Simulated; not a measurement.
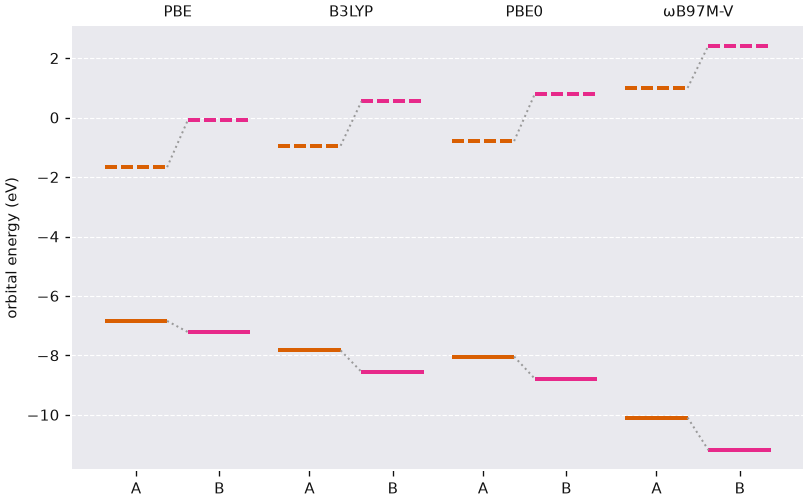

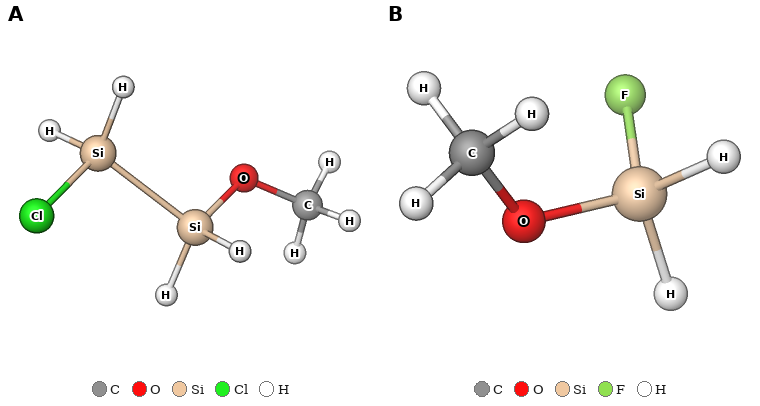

One change: A, CH₇ClOSi₂ (SMILES CO[SiH2][SiH2]Cl), becomes B, CH₅FOSi (SMILES CO[SiH2]F). SiH₂Cl (bound through Si) on Si is replaced by F. HOMO (solid) and LUMO (dashed) computed in def2-TZVPP at PBE0-D4/def2-TZVP geometries, both minima by their frequencies, gas phase. Empty levels above zero depend strongly on the basis.

Q: What does the change do to HOMO and LUMO?

A: PBE: the HOMO falls by 0.37 eV, the LUMO rises by 1.59 eV, and the separation goes from 5.17 to 7.14 eV. B3LYP: the HOMO falls by 0.72 eV, the LUMO rises by 1.49 eV, and the separation goes from 6.89 to 9.10 eV. PBE0: the HOMO falls by 0.75 eV, the LUMO rises by 1.60 eV, and the separation goes from 7.25 to 9.60 eV. ωB97M-V: the HOMO falls by 1.09 eV, the LUMO rises by 1.43 eV, and the separation goes from 11.09 to 13.61 eV.

Q: Do the functionals agree on the effect?

A: They agree on the direction for both levels; the HOMO shift lies between −1.09 and −0.37 eV and the LUMO shift between 1.43 and 1.60 eV, while the separations themselves differ by up to 6.5 eV between functionals.

Note: one conformer of each flexible molecule.
